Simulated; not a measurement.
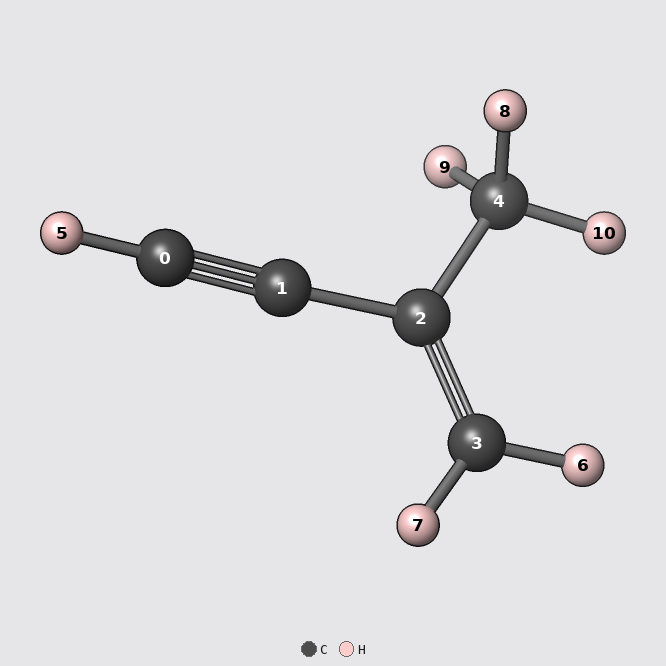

The picture shows the input geometry. Atoms are numbered from 0, in the order of the input.

Input file:

```yaml
crystal:
  periodic: [false, false, false]
  atoms:
    - {symbol: C, position_ang: [-1.345142, 1.765561, 1.023631]}
    - {symbol: C, position_ang: [-0.786676, 0.835975, 0.502892]}
    - {symbol: C, position_ang: [-0.073024, -0.237896, -0.105510]}
    - {symbol: C, position_ang: [-0.718423, -1.309462, -0.570927]}
    - {symbol: C, position_ang: [1.416466, -0.080246, -0.182851]}
    - {symbol: H, position_ang: [-1.852865, 2.580675, 1.482134]}
    - {symbol: H, position_ang: [-0.174863, -2.125254, -1.033150]}
    - {symbol: H, position_ang: [-1.795314, -1.393767, -0.500637]}
    - {symbol: H, position_ang: [1.842565, 0.040206, 0.816456]}
    - {symbol: H, position_ang: [1.678716, 0.815046, -0.752410]}
    - {symbol: H, position_ang: [1.874060, -0.947840, -0.659128]}
basis:
  gaussian: {orbitals: def2-SVP}
hamiltonian: {xc: {name: PBE}}
md: {timestep: 1 fs, n_steps: 30, ensemble: nve, temperature: 500, initial_velocities: maxwell_boltzmann, seed: 364}
```

It was started with:

```sh
dft run in.yaml --threads 2 --pin off --events-out ev --progress --plain --max-ram 4352MiB
```

Result (its end):

```
mean field -5268.91939603 eV, -193.6292164024 hartree, gradient 2.7e-5 eV, S^2 0.000000; 1 other end points of the search recorded, 0 dependent functions left out
the calculation of the forces begins
reference -5268.91942842 eV, -193.6292175927 hartree; 18, 18 occupied and 82, 82 virtual orbitals, 1138 factors
md step    30: t =    30.00 fs  T =   201.2 K  F+E_penalty+E_count = -5268.91939603 eV  E_kin = 0.234102 eV  conserved = -5268.68529429 eV  (30 SCF iters)
Total energy: -5268.91942842 eV, -193.6292175927 hartree
Atom 0 at    -1.528841     1.674398     1.002966 Å, force    -1.178021     1.404179     0.900375 eV/Å
Atom 1 at    -0.724809     0.934779     0.515032 Å, force     2.283481    -2.179799    -1.395345 eV/Å
Atom 2 at     0.005976    -0.139375    -0.095213 Å, force    -0.883146    -2.000032    -0.468468 eV/Å
Atom 3 at    -0.782574    -1.232850    -0.492468 Å, force     1.557053     1.390266    -0.009073 eV/Å
Atom 4 at     1.526249    -0.200516    -0.257440 Å, force     1.077626    -0.395858     1.772205 eV/Å
Atom 5 at    -2.220258     2.299562     1.485349 Å, force    -0.812408     0.875686     0.535221 eV/Å
Atom 6 at    -0.302039    -2.078724    -1.009935 Å, force     0.056771    -0.078600     0.102830 eV/Å
Atom 7 at    -1.875588    -1.259367    -0.431731 Å, force    -0.133542     0.190936     0.214929 eV/Å
Atom 8 at     2.126584    -0.294165     0.786448 Å, force    -1.384894     0.385416    -1.723943 eV/Å
Atom 9 at     1.963907     0.700594    -0.755076 Å, force    -0.224600    -0.269960     0.036246 eV/Å
Atom 10 at     1.846336    -1.143603    -0.789017 Å, force    -0.358320     0.677767     0.035023 eV/Å
Dipole moment:     0.064108    -0.076502    -0.029423 e Å
```

The run converged.

The calculation behind this (11 atoms in its input) took 52 s on 2 threads of Intel Xeon Platinum 8259CL. The host was shared, and the program was a development build.
